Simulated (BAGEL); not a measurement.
**One shape, several levels: doublet OH**

We compute a comparison of 4 runs (ROHF/6-31G*, ROHF/aug-cc-pVTZ, CASPT2(7,5)/aug-cc-pVTZ, FCI/STO-3G) of doublet OH. 

The results are computed with BAGEL 1.2.2.

## Step 1: The structure to begin with

OH has 2 atoms, charge 0, and is taken as a doublet. As SMILES of the parent species, `[OH-]`. Geometry: relaxed at PBE0-D4/def2-TZVPD. That shape belongs to the parent species and isn't relaxed for this state.

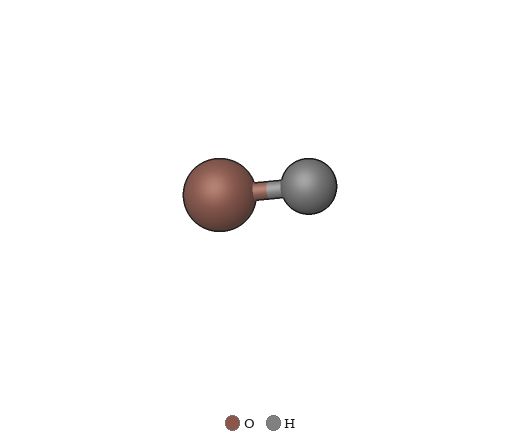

The structure, seen from a chosen angle (oxygen brown, hydrogen grey).

## Step 2: The energy at ROHF/6-31G(d) (density fitting with qzvpp-jkfit, spherical functions) (run 1)

Input file input.json:

```json
{ "bagel": [

{
  "title": "molecule",
  "basis": "6-31gs.json",
  "df_basis": "qzvpp-jkfit",
  "angstrom": true,
  "geometry": [
    { "atom": "O", "xyz": [       0.411800,      -0.131800,       0.212500 ] },
    { "atom": "H", "xyz": [      -0.411800,       0.131800,      -0.212500 ] }
  ]
},

{ "title": "rohf", "nopen": 1 },

{ "title": "print", "file": "orbitals.molden", "orbitals": true }

]}
```

The basis set 6-31G* is read from a file made from the Basis Set Exchange's data (not shown).

Launch:

```
BAGEL_NUM_THREADS=1 BAGEL input.json > input.out
```

The program printed:

```text
* using 1 threads per process

  ===============================================================
  ===============================================================

  *** Geometry ***

  { "atom" : "O", "xyz" : [      0.778189,     -0.249066,      0.401567 ] },
  { "atom" : "H", "xyz" : [     -0.778189,      0.249066,     -0.401567 ] },

  Number of auxiliary basis functions:       95

  Since a DF basis is specified, we compute 2- and 3-index integrals:
    o Being stored without compression. Storage requirement is 0.000 GB

  Number of basis functions:       16
  Number of electrons      :        9

    * METHOD: MOLECULE                             0.01

  *** Open-shell HF ***

  === Nuclear Repulsion ===
     4.3935670399

      * DIIS with orbital gradients will be used.

  === ROHF iteration (6-31gs.json) ===
      0        -75.34079118          0.08201290           0.00
      1        -75.37175755          0.02526709           0.00
      2        -75.37613662          0.01257154           0.00
      3        -75.37709111          0.00152899           0.00
      4        -75.37710988          0.00019226           0.00
      5        -75.37710938          0.00002817           0.00
      6        -75.37710938          0.00000231           0.00
      7        -75.37710940          0.00000028           0.00
      8        -75.37710940          0.00000005           0.00
      9        -75.37710940          0.00000001           0.00
     10        -75.37710940          0.00000000           0.00
    * SCF iteration converged.

    * S^2 (ROHF) is 0.7500

    * Permanent dipole moment:
           (    0.635826,    -0.203501,     0.328103) a.u.

    * METHOD: ROHF                                 0.03

    * METHOD: PRINT                                0.00

  ===============================================================
```

It took 0.18 s on 1 thread of Arm Neoverse V1, shared host.

## Step 3: A single-point energy at ROHF/aug-cc-pVTZ (density fitting with qzvpp-jkfit) (run 2)

Edit input.json of step 2 so:

```diff
@@ -4,3 +4,3 @@
   "title": "molecule",
-  "basis": "6-31gs.json",
+  "basis": "aug-cc-pvtz.json",
   "df_basis": "qzvpp-jkfit",
```

The basis set aug-cc-pVTZ is read from a file made from the Basis Set Exchange's data (not shown).

Launch:

```
BAGEL_NUM_THREADS=1 BAGEL input.json > input.out
```

The program printed:

```text
* using 1 threads per process

  ===============================================================
  ===============================================================

  *** Geometry ***

  { "atom" : "O", "xyz" : [      0.778189,     -0.249066,      0.401567 ] },
  { "atom" : "H", "xyz" : [     -0.778189,      0.249066,     -0.401567 ] },

  Number of auxiliary basis functions:       95

  Since a DF basis is specified, we compute 2- and 3-index integrals:
    o Being stored without compression. Storage requirement is 0.004 GB

  Number of basis functions:       69
  Number of electrons      :        9

    * METHOD: MOLECULE                             0.02

  *** Open-shell HF ***

  === Nuclear Repulsion ===
     4.3935670399

      * DIIS with orbital gradients will be used.

  === ROHF iteration (aug-cc-pvtz.json) ===
      0        -75.33754519          0.04706086           0.00
      1        -75.39908538          0.01883881           0.01
      2        -75.41257499          0.01001224           0.01
      3        -75.41678805          0.00105747           0.01
      4        -75.41684779          0.00016663           0.01
      5        -75.41684895          0.00003290           0.01
      6        -75.41684898          0.00000322           0.01
      7        -75.41684903          0.00000051           0.01
      8        -75.41684903          0.00000011           0.01
      9        -75.41684903          0.00000002           0.01
     10        -75.41684903          0.00000001           0.01
    * SCF iteration converged.

    * S^2 (ROHF) is 0.7500

    * Permanent dipole moment:
           (    0.590514,    -0.188999,     0.304721) a.u.

    * METHOD: ROHF                                 0.10

    * METHOD: PRINT                                0.01

  ===============================================================
```

Wall time 0.26 s (1 thread of Arm Neoverse V1, shared host).

Run 3 isn't shown in full; the table further down has it.

## Step 4: The energy at FCI/STO-3G (density fitting with qzvpp-jkfit) (run 4)

Input file fci.json:

```json
{ "bagel": [

{
  "title": "molecule",
  "basis": "sto-3g",
  "df_basis": "qzvpp-jkfit",
  "angstrom": true,
  "geometry": [
    { "atom": "O", "xyz": [       0.411800,      -0.131800,       0.212500 ] },
    { "atom": "H", "xyz": [      -0.411800,       0.131800,      -0.212500 ] }
  ]
},

{
  "title": "hf",
  "charge": 1
},

{
  "title": "fci",
  "nstate": 1,
  "ncore": 1,
  "nspin": 1
}

]}
```

Launch:

```
BAGEL_NUM_THREADS=1 BAGEL fci.json > fci.out
```

The program printed:

```text
* using 1 threads per process

  ===============================================================
  ===============================================================

  *** Geometry ***

  { "atom" : "O", "xyz" : [      0.778189,     -0.249066,      0.401567 ] },
  { "atom" : "H", "xyz" : [     -0.778189,      0.249066,     -0.401567 ] },

  Number of auxiliary basis functions:       95

  Since a DF basis is specified, we compute 2- and 3-index integrals:
    o Being stored without compression. Storage requirement is 0.000 GB

  Number of basis functions:        6
  Number of electrons      :        9

    * METHOD: MOLECULE                             0.02

  *** RHF ***

  === Nuclear Repulsion ===
     4.3935670399

      * DIIS with orbital gradients will be used.

  === RHF iteration (sto-3g) ===
      0        -73.87579136          0.03852426           0.00
      1        -73.88902139          0.00480424           0.00
      2        -73.88923731          0.00015791           0.00
      3        -73.88923773          0.00001190           0.00
      4        -73.88923773          0.00000024           0.00
      5        -73.88923773          0.00000000           0.00
    * SCF iteration converged.

    * Permanent dipole moment:
           (    0.707933,    -0.226580,     0.365313) a.u.

    * METHOD: HF                                   0.02

  ---------------------------
        FCI calculation
  ---------------------------

  Performs exactly the same way as Knowles & Handy 1984 CPL

  o alpha-beta strings
      length:            15
  o size of the space
      determinant space:  50
      spin-adapted space: 40

  o single displacement lists (alpha)
      length:            40
  o single displacement lists (beta)
      length:            90

     guess   0:   closed 111..                open ...1.

  === FCI iteration ===

      0  0       -74.31283082     4.19e-02      0.00
      1  0       -74.38476812     6.21e-03      0.00
      2  0       -74.38604641     1.25e-03      0.00
      3  0       -74.38608591     7.74e-05      0.00
      4  0       -74.38608612     6.03e-06      0.00
      5  0       -74.38608613     6.74e-07      0.00
      6  0       -74.38608613     2.05e-08      0.00
      7  0       -74.38608613     1.82e-09      0.00
      8  0 *     -74.38608613     2.34e-11      0.00

     * ci vector, state   0, <S^2> = 0.7500
       222a.     0.9667000426
       2a2ab     0.1632829447
       2b2aa    -0.1412940892
       a22ab     0.0815894956
       2.2a2     0.0766887063

    * METHOD: FCI                                  0.00

  ===============================================================
```

Wall time 0.16 s (1 thread of Arm Neoverse V1, shared host).

## Step 5: Overview of the runs

| run | level | iteration cap | active rule | energy (Eh) | wall time |
| --- | --- | --- | --- | --- | --- |
| 1 | ROHF/6-31G* (density fitting with qzvpp-jkfit, spherical functions) | – | – | -75.377109 | 0.18 s |
| 2 | ROHF/aug-cc-pVTZ (density fitting with qzvpp-jkfit) | – | – | -75.416849 | 0.26 s |
| 3 | CASPT2(7,5)/aug-cc-pVTZ (density fitting with qzvpp-jkfit) | 200 | valence | -75.633587 | 0.75 s |
| 4 | FCI/STO-3G (density fitting with qzvpp-jkfit) | – | – | -74.386086 | 0.16 s |

## Step 6: Outcome

| quantity | value |
| --- | --- |
| run 4: total energy | -74.38609 Eh |

What this shows: In run 4 the basis is minimal, so the values are rough. All runs together took 1.4 s, the longest 0.75 s.
